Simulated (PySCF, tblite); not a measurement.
# C₂H₂Br₂, a complex of two parts: NMR shifts, interaction energy, infrared bands, spin-spin couplings and core binding energies

What NMR shifts, interaction energy, infrared bands, spin-spin couplings and core binding energies should one expect for `BrBr` with `C#C`?

Computed with tblite 0.8.0 and PySCF 2.14.0; each step states its level. No surroundings beyond the atoms listed, unless a continuum is named. Atoms count from 0, parts from 1.

## 1. Starting point

6 atoms, charge 0, multiplicity 1; geometry: rigid parts in contact. Parts: 1 = atoms 0–1, `BrBr`, charge 0; 2 = atoms 2–5, `C#C`, charge 0.

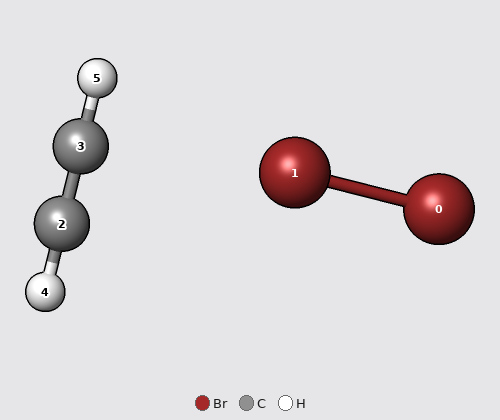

The starting geometry (bromine red, carbon grey, hydrogen white), atoms numbered.

## 2. Search for minima with GFN2-xTB

What the job is given:

```
{"job": {"kind": "dock", "xc": "GFN2-xTB", "basis": "xTB"}, "charge": 0, "multiplicity": 1, "parts": [{"atoms": "0-1", "charge": 0, "multiplicity": 1}, {"atoms": "2-5", "charge": 0, "multiplicity": 1}]}
Br     1.140654     0.002384     0.007396
Br    -1.140654    -0.002384    -0.007396
C     -4.167717    -0.891954    -1.581880
C     -4.236066     0.005845    -0.798033
H     -4.107739    -1.681315    -2.271151
H     -4.296284     0.795398    -0.108960
```

Method: GFN2-xTB search for minima from random contacts, gas phase.

On the command line:

```
> OMP_NUM_THREADS=1 python cluster_run.py task.json out
```

The driver reads the jobs from task.json and runs them one after another.

Output:

```text
step      E/eV     max force
  0    -364.13841    0.134
  1    -364.13838    0.339
  2    -364.13910    0.071
  3    -364.13937    0.048
  4    -364.13950    0.051
  5    -364.13971    0.070
  6    -364.14000    0.080
  7    -364.14032    0.067
  8    -364.14057    0.052
  9    -364.14073    0.053
 10    -364.14096    0.060
 11    -364.14148    0.097
 12    -364.14270    0.131
 13    -364.14530    0.189
 14    -364.14618    0.169
 15    -364.14698    0.076
 16    -364.14718    0.036
 17    -364.14721    0.030
 18    -364.14727    0.023
 19    -364.14733    0.033
 20    -364.14742    0.049
 21    -364.14755    0.062
 22    -364.14783    0.073
 23    -364.14832    0.085
 24    -364.14897    0.102
 25    -364.14953    0.074
 26    -364.14978    0.021
 27    -364.14980    0.009

distinct minima (kcal/mol above the one taken): 0.00 -1.00 -1.24
by PBE0-D3(BJ)/def2-SVP single points: 0.00 2.80 4.50
binding energy -1.309 kcal/mol
```

The steps of the relaxation:

| step | energy from step 0 (eV) | largest force (eV/Å) |
| --- | --- | --- |
| 0 | 0.0000 | 0.1337 |
| 1 | 0.0000 | 0.3394 |
| 2 | -0.0007 | 0.0706 |
| 3 | -0.0010 | 0.0478 |
| 4 | -0.0011 | 0.0511 |
| 5 | -0.0013 | 0.0703 |
| 6 | -0.0016 | 0.0801 |
| 7 | -0.0019 | 0.0676 |
| 8 | -0.0022 | 0.0527 |
| 9 | -0.0023 | 0.0532 |
| 10 | -0.0025 | 0.0609 |
| 11 | -0.0031 | 0.0966 |
| 12 | -0.0043 | 0.1310 |
| 13 | -0.0069 | 0.1893 |
| 14 | -0.0078 | 0.1693 |
| 15 | -0.0086 | 0.0763 |
| 16 | -0.0088 | 0.0355 |
| 17 | -0.0088 | 0.0297 |
| 18 | -0.0089 | 0.0232 |
| 19 | -0.0089 | 0.0334 |
| 20 | -0.0090 | 0.0493 |
| 21 | -0.0091 | 0.0623 |
| 22 | -0.0094 | 0.0733 |
| 23 | -0.0099 | 0.0844 |
| 24 | -0.0106 | 0.1028 |
| 25 | -0.0111 | 0.0744 |
| 26 | -0.0114 | 0.0219 |
| 27 | -0.0114 | 0.0091 |

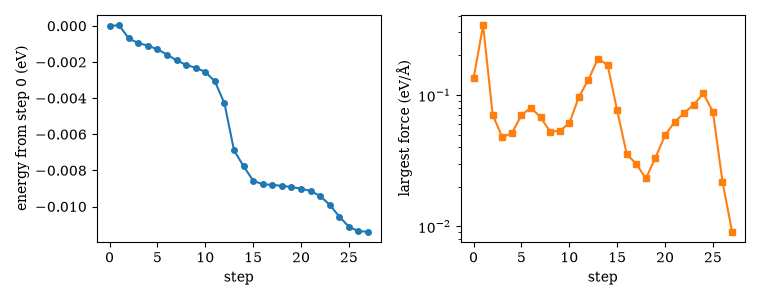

Energy and largest force along the relaxation.

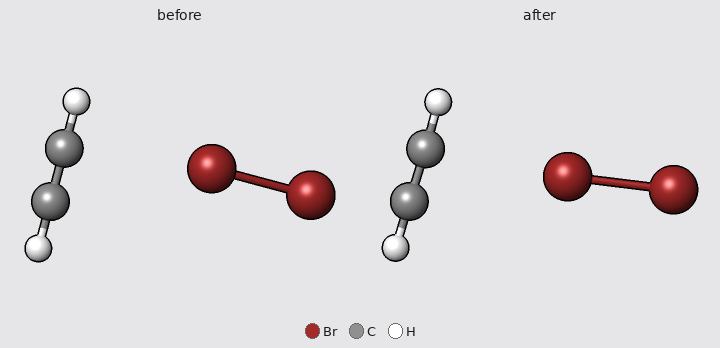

Before and after, at one scale.

Distances of close pairs at the start and the end, largest changes first:

| bond | before (Å) | after (Å) | change (Å) |
| --- | --- | --- | --- |
| Br0–Br1 | 2.281 | 2.298 | +0.016 |
| C2–C3 | 1.194 | 1.196 | +0.002 |
| C2–H4 | 1.050 | 1.050 | +0.000 |
| C3–H5 | 1.050 | 1.050 | +0.000 |

Contacts between the parts in the structure taken on (a selection, picked against the atoms' radii; other short pairs can be missing):

| atoms | distance (Å) | kind (by distance and angle) | angle (°) |
| --- | --- | --- | --- |
| Br1···C3 | 3.13 | inside the van der Waals sum | – |

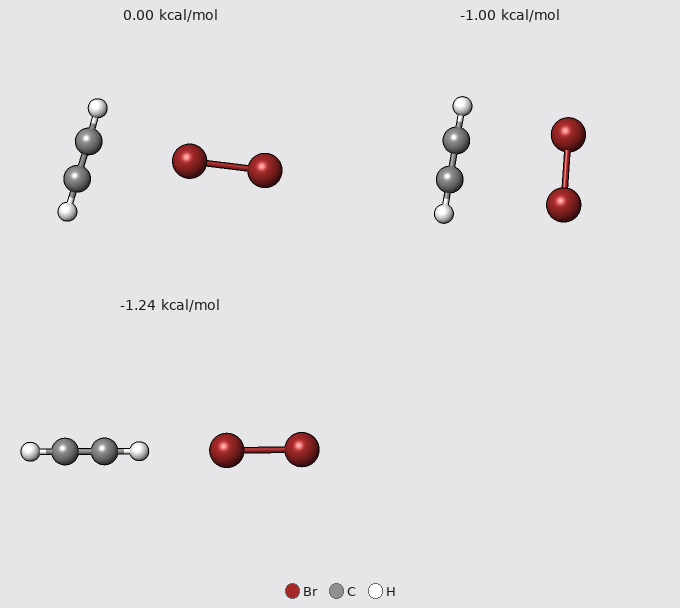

The minima found from 6 starts, with xTB energies counted from the one taken on, which the DFT single points put lowest.

## 3. Optimising the geometry at PBE0-D3(BJ)/def2-TZVPD

What the job is given:

```
{"job": {"xc": "PBE0", "basis": "def2-TZVPD", "d3": "d3bj", "grid": 2, "kind": "geom", "shake": 0.01}, "charge": 0, "multiplicity": 1, "parts": [{"atoms": "0-1", "charge": 0, "multiplicity": 1}, {"atoms": "2-5", "charge": 0, "multiplicity": 1}]}
Br     1.150320     0.018750     0.207325
Br    -1.116990    -0.033317    -0.300334
C     -4.212492    -0.894934    -1.572787
C     -4.176100    -0.000931    -0.768938
H     -4.167438    -1.680426    -2.275711
H     -4.264066     0.786826    -0.072668
```

Output:

```text
step   0  E = -5224.97121021  max force = 0.011728
step   1  E = -5224.97278337  max force = 0.003989
step   2  E = -5224.97293411  max force = 0.000824
step   3  E = -5224.97317531  max force = 0.003121
step   4  E = -5224.97328113  max force = 0.002665
step   5  E = -5224.97333201  max force = 0.001067
step   6  E = -5224.97337655  max force = 0.001249
step   7  E = -5224.97339686  max force = 0.001392
step   8  E = -5224.97341745  max force = 0.000612
step   9  E = -5224.97342003  max force = 0.000096
optimisation converged
```

It took 2 min on 1 thread of AMD EPYC 9R14, shared host; peak memory 0.8 GiB.

The steps of the relaxation:

| step | energy from step 0 (eV) | largest force component (eV/Å) |
| --- | --- | --- |
| 0 | 0.0000 | 0.6031 |
| 1 | -0.0428 | 0.2051 |
| 2 | -0.0469 | 0.0424 |
| 3 | -0.0535 | 0.1605 |
| 4 | -0.0564 | 0.1370 |
| 5 | -0.0577 | 0.0549 |
| 6 | -0.0589 | 0.0642 |
| 7 | -0.0595 | 0.0716 |
| 8 | -0.0601 | 0.0315 |
| 9 | -0.0601 | 0.0049 |

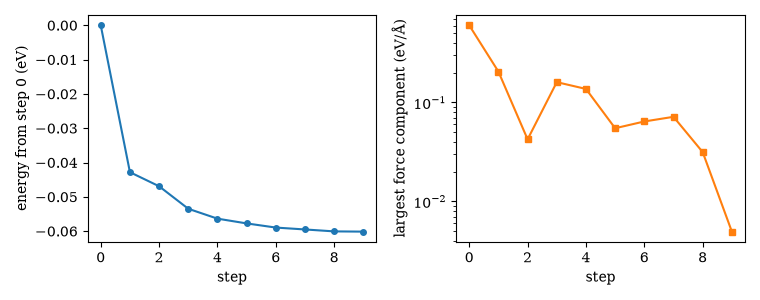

Energy and force, step by step.

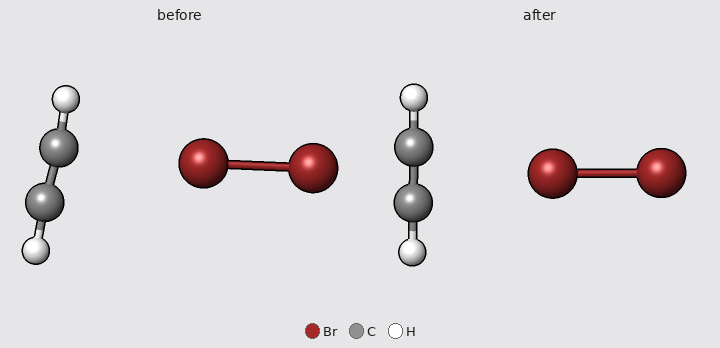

Before and after, at one scale.

Close pairs (by a distance rule), those that changed most:

| bond | before (Å) | after (Å) | change (Å) |
| --- | --- | --- | --- |
| Br0–Br1 | 2.324 | 2.302 | -0.022 |
| C2–H4 | 1.055 | 1.066 | +0.010 |
| C3–H5 | 1.055 | 1.065 | +0.010 |
| C2–C3 | 1.203 | 1.200 | -0.003 |

The end geometry stands in the next job.

| at the end point | value |
| --- | --- |
| point group (found at 0.08 Å tolerance) | C2v |
| rotational constants (GHz, main isotopes) | 35.508, 0.864, 0.843 |
| dipole moment (D) | 1.61 |

Contacts at the end point (a selection, picked against the atoms' radii; other short pairs can be missing):

| atoms | distance (Å) | kind (by distance and angle) | angle (°) |
| --- | --- | --- | --- |
| Br1···C2 | 3.01 | inside the van der Waals sum | – |

Against the parts relaxed at this level the binding energy is -4.10 kcal/mol, without counterpoise.

## 4. Nuclear shieldings: PBE0/pcSseg-2

What the job is given:

```
{"job": {"kind": "nmr", "xc": "PBE0", "basis": "pcSseg-2"}, "charge": 0, "multiplicity": 1, "parts": [{"atoms": "0-1", "charge": 0, "multiplicity": 1}, {"atoms": "2-5", "charge": 0, "multiplicity": 1}]}
Br     1.012626    -0.000514     0.142035
Br    -1.220456    -0.159990    -0.395366
C     -3.953534    -0.819716    -1.472632
C     -4.206145     0.071577    -0.709826
H     -3.739027    -1.611905    -2.152188
H     -4.439002     0.862412    -0.034810
```

Level: GIAO PBE0/pcSseg-2 NMR shielding, non-relativistic, gas phase.

Output:

```text
coarse grid: 29968 points
cycle   1  E = -5224.9996964927  dE = -2.267e+00  |g| = 1.381e+00  |ddm| = 2.148e+00
cycle   2  E = -5224.9996994282  dE = -2.936e-06  |g| = 9.631e-01  |ddm| = 5.537e-01
cycle   3  E = -5225.0538561562  dE = -5.416e-02  |g| = 1.863e-01  |ddm| = 4.553e-01
cycle   4  E = -5225.0580688470  dE = -4.213e-03  |g| = 4.540e-02  |ddm| = 1.684e-01
cycle   5  E = -5225.0586250821  dE = -5.562e-04  |g| = 1.188e-02  |ddm| = 4.767e-02
cycle   6  E = -5225.0586487570  dE = -2.367e-05  |g| = 2.900e-03  |ddm| = 1.037e-02
cycle   7  E = -5225.0586502020  dE = -1.445e-06  |g| = 4.951e-04  |ddm| = 2.098e-03
final grid: 59312 points
cycle   8  E = -5225.0586550786  dE = -4.196e-08  |g| = 5.508e-04  |ddm| = 1.538e-03
cycle   9  E = -5225.0586550566  dE =  2.202e-08  |g| = 6.629e-04  |ddm| = 7.874e-04
cycle  10  E = -5225.0586551196  dE = -6.295e-08  |g| = 1.074e-04  |ddm| = 4.784e-04
cycle  11  E = -5225.0586551216  dE = -2.006e-09  |g| = 1.042e-05  |ddm| = 8.206e-05
cycle  12  E = -5225.0586551216  dE = -6.366e-12  |g| = 7.361e-06  |ddm| = 1.300e-05
converged SCF energy = -5225.0586551216

GIAO shielding tensors (ppm)
atom      isotropic    diamagn.    paramagn.     s11        s22        s33       span
  0 Br    1860.634    3123.488   -1262.854   1134.719   1314.811   3132.373   1997.654
  1 Br    2046.280    3124.419   -1078.139   1451.983   1561.457   3125.398   1673.415
  2 C      101.992     261.742    -159.750     19.589     25.838    260.548    240.959
  3 C      102.047     261.780    -159.733     19.838     25.854    260.449    240.611
  4 H       29.715      31.619      -1.904     23.353     26.953     38.839     15.486
  5 H       29.717      31.641      -1.924     23.353     26.954     38.843     15.490

== part 1 alone, relaxed ==
coarse grid: 14664 points
cycle   1  E = -5147.7575091637  dE = -2.383e+00  |g| = 1.354e+00  |ddm| = 1.580e+00
cycle   2  E = -5147.7641867952  dE = -6.678e-03  |g| = 9.189e-01  |ddm| = 3.838e-01
cycle   3  E = -5147.7957812878  dE = -3.159e-02  |g| = 1.513e-01  |ddm| = 2.649e-01
cycle   4  E = -5147.7970671687  dE = -1.286e-03  |g| = 1.537e-02  |ddm| = 6.340e-02
cycle   5  E = -5147.7971247159  dE = -5.755e-05  |g| = 1.704e-03  |ddm| = 1.239e-02
cycle   6  E = -5147.7971251374  dE = -4.215e-07  |g| = 1.872e-04  |ddm| = 1.319e-03
final grid: 26152 points
cycle   7  E = -5147.7971205772  dE = -3.040e-08  |g| = 2.189e-04  |ddm| = 5.701e-04
cycle   8  E = -5147.7971205778  dE = -5.994e-10  |g| = 2.300e-04  |ddm| = 1.949e-04
cycle   9  E = -5147.7971205803  dE = -2.492e-09  |g| = 8.736e-06  |ddm| = 7.212e-05
cycle  10  E = -5147.7971205803  dE = -4.002e-11  |g| = 2.161e-06  |ddm| = 9.881e-06
converged SCF energy = -5147.7971205803

GIAO shielding tensors (ppm)
atom      isotropic    diamagn.    paramagn.     s11        s22        s33       span
  0 Br    1928.666    3120.143   -1191.478   1326.229   1326.249   3133.519   1807.290
  1 Br    1928.665    3120.143   -1191.478   1326.228   1326.248   3133.519   1807.291

== part 2 alone, relaxed ==
coarse grid: 3416 points
cycle   1  E = -77.2276527558  dE =  1.201e-01  |g| = 3.334e-01  |ddm| = 1.423e+00
cycle   2  E = -77.2321224929  dE = -4.470e-03  |g| = 2.937e-01  |ddm| = 4.468e-01
cycle   3  E = -77.2547144060  dE = -2.259e-02  |g| = 1.524e-02  |ddm| = 2.785e-01
cycle   4  E = -77.2547763374  dE = -6.193e-05  |g| = 1.880e-03  |ddm| = 3.038e-02
cycle   5  E = -77.2547769893  dE = -6.519e-07  |g| = 7.040e-05  |ddm| = 3.602e-03
final grid: 33160 points
cycle   6  E = -77.2570702029  dE = -2.764e-05  |g| = 3.078e-03  |ddm| = 3.630e-02
cycle   7  E = -77.2570707635  dE = -5.606e-07  |g| = 2.758e-03  |ddm| = 6.453e-03
cycle   8  E = -77.2570727914  dE = -2.028e-06  |g| = 1.855e-04  |ddm| = 3.085e-03
cycle   9  E = -77.2570727833  dE =  8.122e-09  |g| = 2.485e-04  |ddm| = 2.821e-04
cycle  10  E = -77.2570727989  dE = -1.557e-08  |g| = 1.966e-05  |ddm| = 1.670e-04
cycle  11  E = -77.2570727989  dE = -8.515e-11  |g| = 5.161e-07  |ddm| = 1.107e-05
converged SCF energy = -77.2570727989

GIAO shielding tensors (ppm)
atom      isotropic    diamagn.    paramagn.     s11        s22        s33       span
  0 C      108.699     261.404    -152.705     23.313     23.313    279.471    256.158
  1 C      108.699     261.403    -152.703     23.314     23.314    279.471    256.157
  2 H       30.259      31.513      -1.254     25.112     25.112     40.554     15.442
  3 H       30.260      31.514      -1.254     25.112     25.112     40.555     15.442
```

It took 27 s on 1 thread of AMD EPYC 9R14, shared host; peak memory 1 GiB.

No reference compound was run at this level, so shieldings alone are listed. Atoms listed in one row are averaged.

| atoms | environment | σ (ppm) |
| --- | --- | --- |
| C2, C3 | carbon bonded to C, H | 102.0 |
| H4, H5 | hydrogen on a carbon bonded to C | 29.72 |
| Br0 | bromine bonded to Br | 1861 |
| Br1 | bromine bonded to Br | 2046 |

The run also stored atomic charges by several schemes (e):

| atoms | Mulliken | IAO | Hirshfeld | ESP fit |
| --- | --- | --- | --- | --- |
| Br0 | -0.07 | -0.06 | -0.05 | -0.01 |
| Br1 | 0.02 | 0.01 | 0.00 | -0.11 |
| C2, C3 | -0.04 | -0.19 | -0.08 | -0.24 |

ESP fit charges:

| atom | value (e) |
| --- | --- |
| Br0 | -0.01 |
| Br1 | -0.11 |
| C2 | -0.23 |
| C3 | -0.24 |
| H4 | 0.29 |
| H5 | 0.30 |

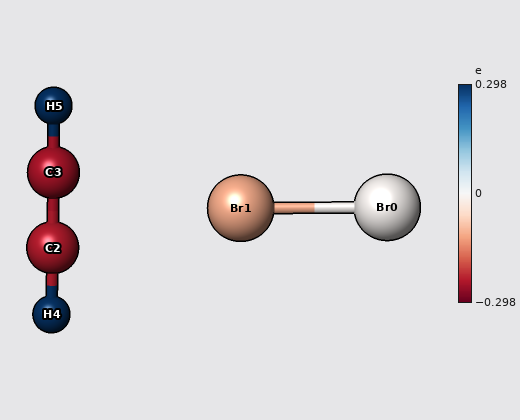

ESP fit charges, as colours on the atoms.

Mayer bond orders: Br0–Br1 1.03, C2–C3 2.64.

What binding changes (parts relaxed alone, same level, their own basis):

| atom | σ alone (ppm) | σ in the cluster | shift on binding (ppm) |
| --- | --- | --- | --- |
| Br1 | 1928.66 | 2046.28 | -117.61 |
| Br0 | 1928.67 | 1860.63 | +68.03 |
| C2 | 108.70 | 101.99 | +6.71 |
| C3 | 108.70 | 102.05 | +6.65 |
| H4 | 30.26 | 29.72 | +0.54 |
| H5 | 30.26 | 29.72 | +0.54 |

[end of part 1 of 3]
